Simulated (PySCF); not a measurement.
## Electronic structure of C3H8FNSi (SMILES C=C(F)[SiH2]NC) in real space

```xyz
14

C     2.8940   -0.0914    0.0531
C     1.6603    0.3549   -0.0892
F     1.4022    1.1822   -1.1433
Si    0.1705    0.0180    1.0310
N    -1.1486   -0.0144   -0.0578
C    -2.5178   -0.2359    0.3376
H     3.6887    0.1703   -0.6262
H     3.1326   -0.7441    0.8708
H     0.1381    1.0541    2.0805
H     0.2971   -1.3017    1.6539
H    -1.0828    0.5208   -0.9117
H    -2.5328   -0.8931    1.2040
H    -3.0305    0.6936    0.6080
H    -3.0717   -0.7138   -0.4728
```

Geometry: GFN2-xTB, NEB image 0 of 0 to 8.

Method: PySCF, PBE0/pcSseg-1, SCF density, gas phase, non-relativistic.

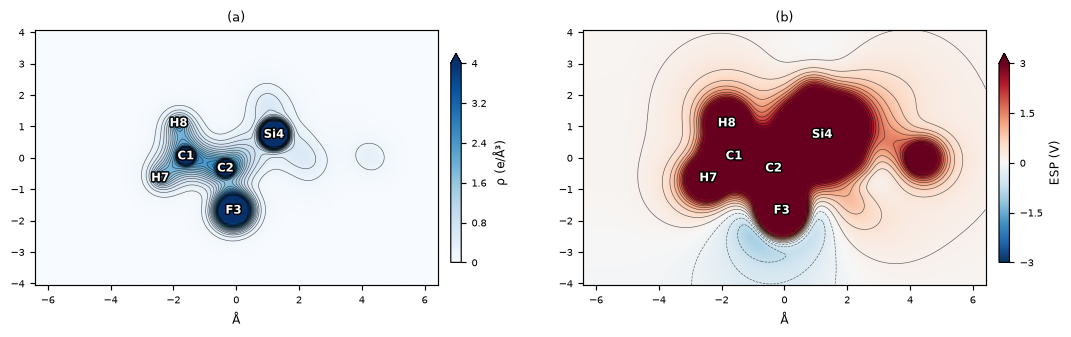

Figure 1. (a) total electron density; (b) molecular electrostatic potential on the plane of atoms F3, C2 and Si4.

Question: Read the bonding off the picture.

Answer: Atoms in the plane: C, F, Si and H. C–C (1.32 Å): ρ is about 2.4 e/Å³ halfway. C–F (1.36 Å): the density is about 2.1 e/Å³ at the midpoint, with its minimum of 1.7 e/Å³ about 0.5 Å from C. C–Si (1.89 Å): ρ is about 0.95 e/Å³ halfway. C–H (1.07 Å): the density is about 2 e/Å³ at the midpoint. In this plane, outside the dense part of the molecule, the potential is most negative (−1.0 V) near F3.

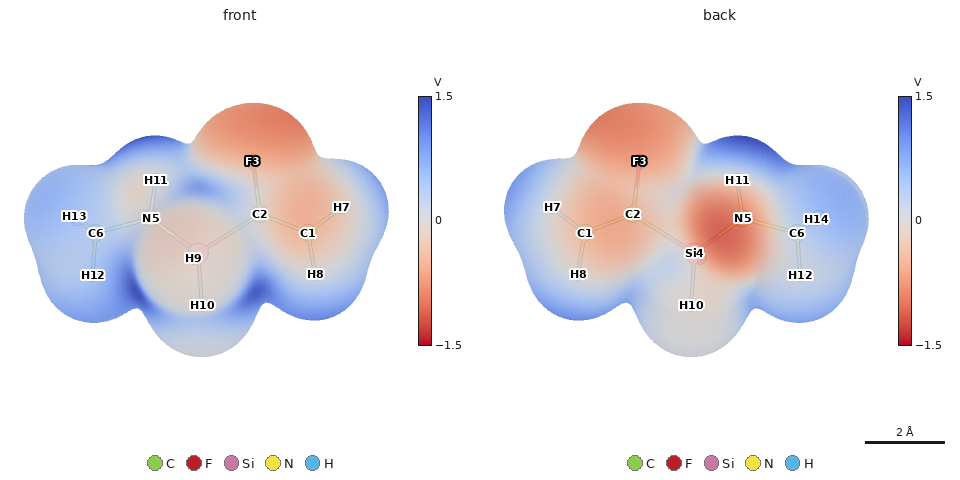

Figure 2. The electrostatic potential painted on the density surface at 0.002 e/bohr³, seen from the front and from behind; the colour scale runs from red (negative) to blue (positive).

Question: Describe the electrostatic potential map.

Answer: The most negative region (about −1.1 V) lies over N5, the most positive (about +1.4 V) over Si4 and H11. N5 is a likely acceptor of a hydrogen bond.

Question: How polar is the molecule by this calculation?

Answer: Its dipole moment is 1.13 D.

The PBE0/pcSseg-1 NMR shielding run behind this (14 atoms in its input) took 13 s of wall time on one thread of AMD EPYC 9R14, with a peak memory of 0.72 GiB. The host was shared with other jobs.
